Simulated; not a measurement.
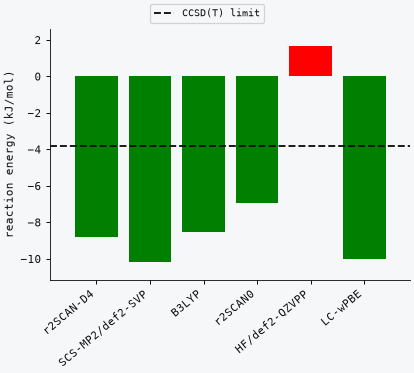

Electronic reaction energy of AlBH₂OCl₂ (B[O][Al]([Cl])[Cl]) + H₂O (O) → BH₃O (BO) + AlHOCl₂ ([OH][Al]([Cl])[Cl]) (SMILES in brackets) at several levels (functionals in def2-TZVPP unless a basis is named), isolated molecules at PBE0-D4 triple-zeta geometries, minima by their frequencies, no zero-point or thermal terms. The line is frozen-core CCSD(T) at the basis limit (MP2 extrapolated from triple and quadruple zeta, plus CCSD(T) less MP2 in a smaller set). No dispersion term is added to B3LYP, r2SCAN0 and LC-wPBE. The distance of SCS-MP2/def2-SVP to the limit includes basis error.

Which level comes closest to the line (CCSD(T) limit), and which misses most?

Closest r2SCAN0 (−7.0 kJ/mol), against −3.8 kJ/mol; farthest SCS-MP2/def2-SVP (−10.2 kJ/mol).

Give the values.

| level | kJ/mol | less CCSD(T) limit |
| --- | --- | --- |
| r2SCAN-D4 | −8.8 | −5.0 |
| SCS-MP2/def2-SVP | −10.2 | −6.4 |
| B3LYP | −8.6 | −4.7 |
| r2SCAN0 | −7.0 | −3.1 |
| HF/def2-QZVPP | 1.6 | 5.5 |
| LC-wPBE | −10.0 | −6.2 |
| CCSD(T) limit | −3.8 | 0.0 |

Note: one conformer of each flexible molecule.
